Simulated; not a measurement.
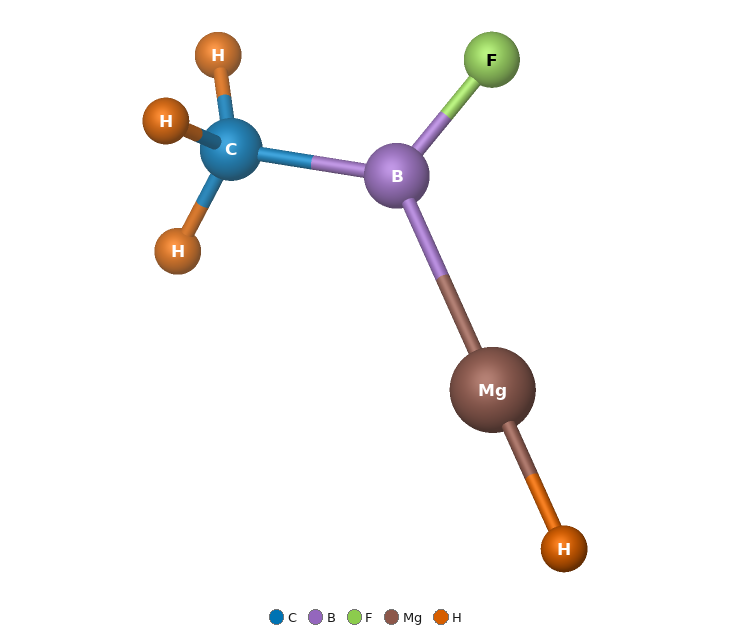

Computed geometry: PBE-D4/def2-SVP optimisation. No frequency run is at hand to confirm it as a minimum. Properties computed with RKS PBE-D4/def2-SVP.

Predict the main results.

The species is CH4BFMg.
- dipole moment: 1.35 D
- dispersion correction: −10.8 kJ/mol

Cost: a run of the calculation behind this (8 atoms in its input) took 52 s of wall time on 2 threads of Arm Neoverse V1. The host was shared, and the program was a development build.
